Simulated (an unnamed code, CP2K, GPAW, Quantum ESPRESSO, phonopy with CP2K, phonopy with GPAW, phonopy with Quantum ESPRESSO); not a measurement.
**BiB (F-43m): zone-centre modes from displaced atoms**

Wanted: relaxed cell and Γ modes of BiB (F-43m), from more than one program.

Program: the unnamed code. Level of theory: DFT LDA, scalar-relativistic, plane waves, PAW (first level). Results are calculated unless marked as measured.

The structure was built from a prototype and need not be the compound's stable phase.

### Step 1. Starting point

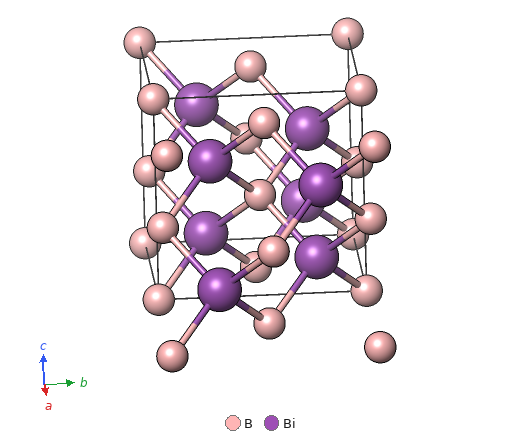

The starting structure, seen slightly off an axis (boron pink, bismuth purple). 2×1×1 cells are drawn. This picture shows the conventional cell, with its axes. Bonds to atoms that aren't drawn are left out. Some periodic images of atoms are drawn too.

Structure file:

```cif
data_structure
_symmetry_space_group_name_H-M 'F-43m'
_symmetry_Int_Tables_number 216
_cell_length_a 5.6442
_cell_length_b 5.6442
_cell_length_c 5.6442
_cell_angle_alpha 90.000
_cell_angle_beta 90.000
_cell_angle_gamma 90.000
_cell_volume 179.81
loop_
_atom_site_label
_atom_site_type_symbol
_atom_site_symmetry_multiplicity
_atom_site_Wyckoff_symbol
_atom_site_fract_x
_atom_site_fract_y
_atom_site_fract_z
_atom_site_occupancy
B1 B 4 a 0.00000 0.00000 0.00000 1
Bi1 Bi 4 d 0.25000 0.25000 0.75000 1
```

### Step 2. A probe with smearing

A cheap run with smearing and empty bands tells whether the crystal has a gap, which sets the smearing width and the k meshes later on.

input.yaml

```yaml
crystal:
  lattice:
    - [0.0, 2.82209, 2.82209]
    - [2.82209, 0.0, 2.82209]
    - [2.82209, 2.82209, 0.0]
  atoms:
    - { symbol: B, position: [0.0, 0.0, 0.0] }
    - { symbol: Bi, position: [0.25, 0.25, 0.25] }
kpoints:
  mp_grid: { grid: [6, 6, 6] }
hamiltonian:
  xc: lda
scf:
  occupations: { method: gaussian, width: 0.1 }
output:
  forces: true
  stress: true
  eigenvalues: true
```

Run with:

```
> dft run input.yaml --threads 2 --pin off --max-ram 5120MiB --backend cpu --events-out ev --progress --plain --runs-dir out
```

Numbers of over 12 decimals in the logs are rounded to 6 here.

The log of the run:

```text
Engine: dft, aarch64-unknown-linux-gnu
Pseudopotentials: kind: paw
Pseudopotential: B, paw, valence charge 3, recommended cutoff 420 eV (normal), B.paw
Pseudopotential: Bi, paw, valence charge 15, recommended cutoff 420 eV (normal), Bi.paw
Functional definition: SPW92
  exchange = slater_x
  correlation = pw_c
Crystal: 2 atoms, lattice volume = 44.951 Å³
Basis set: ecut = 420 eV, 893 PW (Γ)
Bands: 13, of which v1, the nominal top of the filled ones, is band 9 counted from 1 (8 counted from 0)
Symmetry: 24 space group operations
Space group: F-43m (ITA 216), of the structure as read, at distance tolerance 3.6e-5 Å
k-points: 16 of 216 (time reversal used)
Non-local potential: B, projectors of the file, l = 0: 2, l = 1: 2, l = 2: 1
Non-local potential: Bi, projectors of the file, l = 0: 2, l = 1: 2, l = 2: 2, l = 3: 2
PAW form: soft (Blöchl's): semilocal exchange-correlation on the pseudo side does not see the compensation charge
[...]
E_ewald      = -1460.624424
  E_core_change = 0.040949  (= ΣΔE_core)
  E_smearing   = -0.001082  (= −TS)
  E_closure    = 0.000000  (closes the sum)
  Σ components = -12233.844009   (vs F -12233.844009, Δ=0.00e0)
--- Forces (eV/Å), atoms counted from 1 ---
  atom   1  B      0.00000000    -0.00000000    -0.00000000
  atom   2  Bi    -0.00000000    -0.00000000     0.00000000
  max |Σ_I F_I| component: 3.70e-16 eV/Å
--- Stress (GPa, compression-positive) ---
       -8.194374      -0.000000      -0.000000
       -0.000000      -8.194374       0.000000
        0.000000       0.000000      -8.194374
  P = ⅓ Tr σ = -8.1944 GPa (-81.944 kbar)
--- Band table (eV; the first three rows and the last of 16) ---
  k-point 0: bands = [... 5 lower, -4.5041, 8.7528, 9.0325, 9.0325, 9.0325, 11.6772, 11.6772, 11.6772]
  k-point 1: bands = [... 5 lower, -4.1892, 6.0147, 8.5106, 8.5106, 9.7010, 12.3062, 12.3062, 12.5847]
  k-point 2: bands = [... 5 lower, -3.3587, 3.1956, 7.8294, 7.8294, 9.3206, 12.9251, 12.9251, 14.3112]
  k-point 15: bands = [... 5 lower, -1.9340, 1.8951, 5.1144, 5.3890, 11.3945, 11.6455, 14.9517, 15.4927]
[key lines of the parts left out:]
SCF converged after 6 iterations
Free energy (F): -12233.844009 eV
Fermi energy:    9.047814 eV
```

Run time: 0.65 s. Hardware: 2 threads of Arm Neoverse V1, shared host; peak memory 0.27 GiB.

Numbers from this step:

```
pressure          : -8.194 GPa
volume per atom   : 22.48 Å³
gap on the k-mesh : 0 eV
```

No gap opens on this mesh, so smearing is kept; the start stands at -8.2 GPa.

### Step 3. Rough relaxation

The start is far from rest, so a first relaxation with loose thresholds takes it most of the way.

input.yaml, as its differences from that of step 2:

```diff
@@ -18 +18,6 @@
   eigenvalues: true
+relax:
+  adjacent_minimum: "off"
+  f_tol: 0.05
+  max_steps: 80
+  cell: { stress_tol: 0.5 }
```

The log of the run:

```text
[...]
Crystal: 2 atoms, lattice volume = 44.951 Å³
Basis set: ecut = 420 eV, 893 PW (Γ)
Bands: 13, of which v1, the nominal top of the filled ones, is band 9 counted from 1 (8 counted from 0)
Symmetry: 24 space group operations
[...]
k-points: 16 of 216 (time reversal used)
[...]
SCF iter   1: F=—  HF=-12233.852639 eV  |F-HF|=—  |Δ(HF+E_count)|=         —  Δρ=6.65e-3  dr2=3.19e-2  ethr=1.77e-3  ⟨swp⟩=5.5  Hψ=1087  notcnv=0
[...]
SCF iter   6: F=-12233.844009 eV  HF=-12233.844009 eV  |F-HF|=6.49e-9  |Δ(HF+E_count)|=   2.66e-7  Δρ=5.00e-6  dr2=1.05e-8  ethr=5.56e-10  ⟨swp⟩=6.9  Hψ=1082  notcnv=0
SCF 1 converged in 6 iterations: F = -12233.844009 eV  dr2 = 1.05e-8
[...]
--- Stress (GPa, compression-positive) ---
       -0.055418       0.000000       0.000000
       -0.000000      -0.055418       0.000000
        0.000000       0.000000      -0.055418
  P = ⅓ Tr σ = -0.0554 GPa (-0.554 kbar)
--- Band table (eV; the first three rows and the last of 16) ---
  k-point 0: bands = [... 5 lower, -3.5597, 10.9648, 10.9648, 10.9648, 11.6374, 13.7873, 13.7873, 13.7873]
  k-point 1: bands = [... 5 lower, -3.1908, 7.9434, 10.3576, 10.3576, 12.1214, 14.4983, 14.4983, 14.8279]
  k-point 2: bands = [... 5 lower, -2.1895, 4.6615, 9.5745, 9.5745, 11.7083, 15.1283, 15.1283, 16.5108]
  k-point 15: bands = [... 5 lower, -0.3782, 3.2835, 6.4147, 6.7355, 13.5416, 13.6606, 17.4739, 17.8161]
--- Relaxed structure (4 steps of the walk, 4 accepted, 1 SCFs on fresh bases) ---
  F+E_penalty+E_count = -12234.00200435 eV   max|allowed force component| = 6.014e-17 eV/Å   (the final SCF, on the basis selected at the relaxed cell)
  cell:  # Å, volume = 39.5506 Å³
    - [0, 2.704214, 2.704214]
    - [2.704214, 0, 2.704214]
    - [2.704214, 2.704214, 0]
  atoms:
    - { symbol: B, position: [0, 0, 0] }
    - { symbol: Bi, position: [0.25, 0.25, 0.25] }
[key lines of the parts left out:]
SCF converged after 4 iterations
Free energy (F): -12234.002004 eV
Fermi energy:    11.255869 eV
```

Run time: 3.3 s. Hardware: 2 threads; peak memory 0.28 GiB.

The steps of the relaxation:

| step | energy less that of the first step (eV) | largest force component (eV/Å) | pressure (GPa) | volume (Å³) |
| --- | --- | --- | --- | --- |
| 1 | 0.0000 | 0.0000 | -8.19 | 44.95 |
| 2 | -0.1549 | 0.0000 | 2.01 | 38.69 |
| 3 | -0.1592 | 0.0000 | -0.53 | 39.78 |
| 4 | -0.1598 | 0.0000 | -0.02 | 39.55 |
| 5* | -0.1580 | 0.0000 | -0.06 | 39.55 |

Relaxation steps marked * repeat the geometry before them on a plane-wave basis chosen anew for their cell, so energy and pressure can jump there.

Forces are held to the 24 operations that the run works with; a distortion that breaks them can't arise in this run.

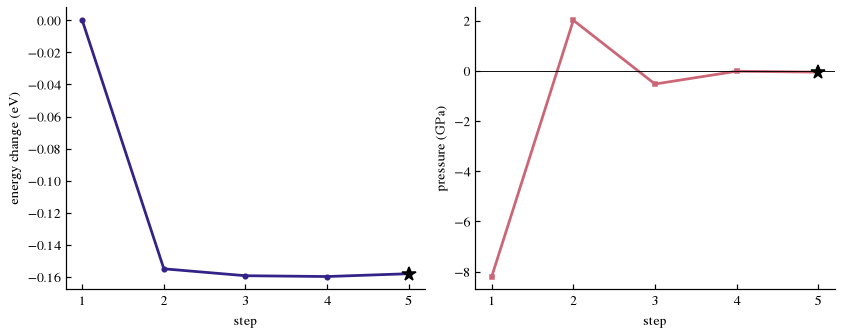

Energy and pressure along the relaxation. Stars mark steps on a basis chosen anew.

| conventional cell, symmetrised | before | after | change |
| --- | --- | --- | --- |
| a (Å) | 5.644 | 5.408 | -4.2 % |
| b (Å) | 5.644 | 5.408 | -4.2 % |
| c (Å) | 5.644 | 5.408 | -4.2 % |
| volume (Å³/atom) | 22.48 | 19.78 | -12.0 % |

Final coordinates:

```cif
data_structure
_symmetry_space_group_name_H-M 'P 1'
_symmetry_Int_Tables_number 1
_cell_length_a 3.8243
_cell_length_b 3.8243
_cell_length_c 3.8243
_cell_angle_alpha 60.000
_cell_angle_beta 60.000
_cell_angle_gamma 60.000
_cell_volume 39.55
loop_
_atom_site_label
_atom_site_type_symbol
_atom_site_fract_x
_atom_site_fract_y
_atom_site_fract_z
_atom_site_occupancy
B1 B 0.00000 0.00000 0.00000 1
Bi2 Bi 0.25000 0.25000 0.25000 1
```

Numbers from this step:

```yaml
pressure: -0.05542 GPa
volume_per_atom: 19.78 Å³
gap_on_the_k_mesh: 0.5869 eV
```

### Step 4. Relaxing the cell and atoms

Harmonic phonons need atoms free of forces, and the cell at zero pressure is wanted, so the reference level first brings cell and atoms to rest.

input.yaml

```yaml
crystal:
  lattice:
    - [0.0, 2.7042143313, 2.7042143313]
    - [2.7042143313, 0.0, 2.7042143313]
    - [2.7042143313, 2.7042143313, 0.0]
  atoms:
    - { symbol: B, position: [0.0, 0.0, 0.0] }
    - { symbol: Bi, position: [0.25, 0.25, 0.25] }
kpoints:
  mp_grid: { grid: [10, 10, 10] }
hamiltonian:
  xc: lda
scf:
  occupations: { method: gaussian, width: 0.02 }
output:
  forces: true
  stress: true
  eigenvalues: true
  write_density: true
  write_potential: true
  elf: true
  volumetric_format: npy
relax:
  adjacent_minimum: "off"
  f_tol: 0.005
  max_steps: 80
  cell: { stress_tol: 0.05 }
```

The log of the run:

```text
[...]
Crystal: 2 atoms, lattice volume = 39.551 Å³
Basis set: ecut = 420 eV, 749 PW (Γ)
Bands: 13, of which v1, the nominal top of the filled ones, is band 9 counted from 1 (8 counted from 0)
Symmetry: 24 space group operations
[...]
k-points: 47 of 1000 (time reversal used)
[...]
SCF iter   1: F=—  HF=-12234.040261 eV  |F-HF|=—  |Δ(HF+E_count)|=         —  Δρ=7.23e-3  dr2=3.00e-2  ethr=1.77e-3  ⟨swp⟩=5.9  Hψ=3292  notcnv=0
[...]
SCF iter   6: F=-12234.032025 eV  HF=-12234.032025 eV  |F-HF|=3.02e-10  |Δ(HF+E_count)|=   5.63e-8  Δρ=2.76e-6  dr2=1.09e-9  ethr=2.50e-10  ⟨swp⟩=7.0  Hψ=3923  notcnv=0
SCF 1 converged in 6 iterations: F = -12234.032025 eV  dr2 = 1.09e-9
[...]
relax step   1: F+E_penalty+E_count = -12234.03202534 eV  Δ(F+E_penalty+E_count) = +0.000e0 eV  max|allowed force component| = 3.146e-16 eV/Å  Δτ_max = 0.0000 Å  P = +0.114 GPa  Ω = 39.551 Å³  (6 SCF iters, dr2 threshold 1.00e-7 eV, accepted)
[...]
relax step   2: F+E_penalty+E_count = -12234.03200195 eV  Δ(F+E_penalty+E_count) = +2.339e-5 eV  max|allowed force component| = 6.939e-17 eV/Å  Δτ_max = 0.0000 Å  P = -0.049 GPa  Ω = 39.624 Å³  energy of the carried Pulay correction = -3.829e-5 eV  (4 SCF iters, dr2 threshold 3.24e-8 eV, accepted)
[...]
relax step   3: F+E_penalty+E_count = -12234.03204503 eV  Δ(F+E_penalty+E_count) = -4.307e-5 eV  max|allowed force component| = 6.014e-17 eV/Å  Δτ_max = 0.0000 Å  P = -0.048 GPa  Ω = 39.624 Å³  stress off target by 4.80e-2 GPa  SCF on the basis re-selected at this cell (its energy is not comparable with the rows above)  (4 SCF iters)
basis re-selected at this cell: Δ(F+E_penalty+E_count) = -4.307e-5 eV, ΔP = +0.001 GPa vs the last step (what re-selecting the basis moved, of the pressure what is left beyond the Pulay correction that the steps carried, after the strain that the cell walked since its last selection, with what the two solves' SCF thresholds leave and, on support functions, any second-order correction that the steps lacked; it is no m [...]
SCF converged after 4 iterations
Free energy (F): -12234.032045 eV
[...]
Internal energy: -12234.032045 eV  (E = F + TS)
E sigma→0 (E₀):  -12234.032045 eV
Fermi energy:    11.216739 eV
[...]
--- Stress (GPa, compression-positive) ---
       -0.047956      -0.000000       0.000000
       -0.000000      -0.047956       0.000000
        0.000000       0.000000      -0.047956
  P = ⅓ Tr σ = -0.0480 GPa (-0.480 kbar)
--- Band table (eV; the first three rows and the last of 47) ---
  k-point 0: bands = [... 5 lower, -3.5787, 10.9259, 10.9259, 10.9259, 11.5848, 13.7513, 13.7513, 13.7513]
  k-point 1: bands = [... 5 lower, -3.4449, 9.3277, 10.6619, 10.6619, 12.1390, 14.0660, 14.0660, 14.1321]
  k-point 2: bands = [... 5 lower, -3.0528, 7.1981, 10.1429, 10.1429, 11.9914, 14.6499, 14.6499, 15.1576]
  k-point 46: bands = [... 5 lower, -0.3985, 3.3206, 6.2221, 6.6115, 13.9743, 14.2086, 16.7760, 17.3344]
--- Relaxed structure (2 steps of the walk, 2 accepted, 1 SCFs on fresh bases) ---
[...]
cell:  # Å, volume = 39.6242 Å³
    - [0, 2.705890, 2.705890]
    - [2.705890, 0, 2.705890]
    - [2.705890, 2.705890, 0]
  atoms:
    - { symbol: B, position: [0, 0, 0] }
    - { symbol: Bi, position: [0.25, 0.25, 0.25] }
```

Wall time 4.4 s (2 threads); peak memory 0.32 GiB; 8.5 s of CPU time.

Little changed from the start: no atom moved by 0.005 Å and no cell edge by 0.1 %.

Numbers from this step:

```
pressure          : -0.04796 GPa
gap on the k-mesh : 0.5820 eV
volume per atom   : 19.81 Å³
```

### Step 5. Tight relaxation

Linear response wants forces and stress near zero, so the relaxation is tightened. Mesh or smearing change with it, which can move the cell a little.

input.yaml

```yaml
crystal:
  lattice:
    - [0.0, 2.7058904553, 2.7058904553]
    - [2.7058904553, 0.0, 2.7058904553]
    - [2.7058904553, 2.7058904553, 0.0]
  atoms:
    - { symbol: B, position: [0.0, 0.0, 0.0] }
    - { symbol: Bi, position: [0.25, 0.25, 0.25] }
kpoints:
  mp_grid: { grid: [12, 12, 12] }
hamiltonian:
  xc: lda
scf:
  occupations: { method: fixed }
output:
  forces: true
  stress: true
  eigenvalues: true
relax:
  adjacent_minimum: "off"
  f_tol: 0.001
  max_steps: 60
  cell: { stress_tol: 0.01 }
```

The log of the run:

```text
[...]
Crystal: 2 atoms, lattice volume = 39.624 Å³
Basis set: ecut = 420 eV, 749 PW (Γ)
Bands: 13, of which v1, the nominal top of the filled ones, is band 9 counted from 1 (8 counted from 0)
Symmetry: 24 space group operations
[...]
k-points: 72 of 1728 (time reversal used)
[...]
SCF iter   1: F=—  HF=-12234.041904 eV  |F-HF|=—  |Δ(HF+E_count)|=         —  Δρ=7.26e-3  dr2=3.05e-2  ethr=1.77e-3  ⟨swp⟩=4.0  Hψ=4327  notcnv=0  defer=105
[...]
SCF iter   6: F=-12234.033257 eV  HF=-12234.033257 eV  |F-HF|=1.20e-10  |Δ(HF+E_count)|=   5.03e-8  Δρ=2.07e-6  dr2=7.13e-10  ethr=2.02e-10  ⟨swp⟩=5.8  Hψ=5192  notcnv=0
SCF 1 converged in 6 iterations: F = -12234.033257 eV  dr2 = 7.13e-10
[...]
relax step   1: F+E_penalty+E_count = -12234.03325727 eV  Δ(F+E_penalty+E_count) = +0.000e0 eV  max|allowed force component| = 3.516e-16 eV/Å  Δτ_max = 0.0000 Å  P = -0.028 GPa  Ω = 39.624 Å³  (6 SCF iters, dr2 threshold 1.00e-7 eV, accepted)
[...]
relax step   2: F+E_penalty+E_count = -12234.03326753 eV  Δ(F+E_penalty+E_count) = -1.026e-5 eV  max|allowed force component| = 6.014e-17 eV/Å  Δτ_max = 0.0000 Å  P = +0.012 GPa  Ω = 39.606 Å³  energy of the carried Pulay correction = +9.364e-6 eV  (4 SCF iters, dr2 threshold 1.94e-9 eV, accepted)
[...]
relax step   4: F+E_penalty+E_count = -12234.03326413 eV  Δ(F+E_penalty+E_count) = +7.825e-7 eV  max|allowed force component| = 8.789e-17 eV/Å  Δτ_max = 0.0000 Å  P = -0.000 GPa  Ω = 39.612 Å³  stress off target by 1.71e-4 GPa  SCF on the basis re-selected at this cell (its energy is not comparable with the rows above)  (5 SCF iters)
[...]
SCF converged after 5 iterations
Free energy (F): -12234.033264 eV
[...]
Internal energy: -12234.033264 eV  (E = F + TS)
E sigma→0 (E₀):  -12234.033264 eV
Fermi energy:    10.930508 eV
[...]
--- Stress (GPa, compression-positive) ---
       -0.000171       0.000000       0.000000
        0.000000      -0.000171       0.000000
        0.000000       0.000000      -0.000171
  P = ⅓ Tr σ = -0.0002 GPa (-0.002 kbar)
--- Band table (eV; the first three rows and the last of 72) ---
  k-point 0: bands = [... 5 lower, -3.5765, 10.9305, 10.9305, 10.9305, 11.5919, 13.7567, 13.7567, 13.7567]
  k-point 1: bands = [... 5 lower, -3.4834, 9.6753, 10.7396, 10.7396, 12.1084, 13.9845, 13.9845, 14.0133]
  k-point 2: bands = [... 5 lower, -3.2083, 7.9120, 10.3254, 10.3254, 12.0829, 14.4658, 14.4658, 14.7926]
  k-point 71: bands = [... 5 lower, -0.3898, 3.3678, 6.1216, 6.5567, 14.3410, 14.7749, 16.1796, 16.9938]
--- Relaxed structure (3 steps of the walk, 3 accepted, 1 SCFs on fresh bases) ---
[...]
cell:  # Å, volume = 39.6116 Å³
    - [0, 2.705602, 2.705602]
    - [2.705602, 0, 2.705602]
    - [2.705602, 2.705602, 0]
  atoms:
    - { symbol: B, position: [0, 0, 0] }
    - { symbol: Bi, position: [0.25, 0.25, 0.25] }
```

The job ended after 8 s (2 threads; peak memory 0.34 GiB).

Little changed from the start: no atom moved by 0.005 Å and no cell edge by 0.1 %.

Numbers from this step:

- pressure: -1.71e-4 GPa
- gap on the k-mesh: 0.5834 eV

The pressure is down to 1.7e-4 GPa. A gap of 0.58 eV has opened in the relaxed cell.

[end of part 1 of 3]

[Host names and launcher messages were left out of these logs when they were recorded.]

[Logs are printed without paths, hosts, clocks, repeated set-up lines and the standing remarks that a program may print on its own settings, such as how far it seeks lower states.]

[Hosts, paths, dates, database ids (printed as entryN), source tags and the programs' standing remarks are cut or masked in the printed files.]

[This study's Quantum ESPRESSO runs used version 7.5.]
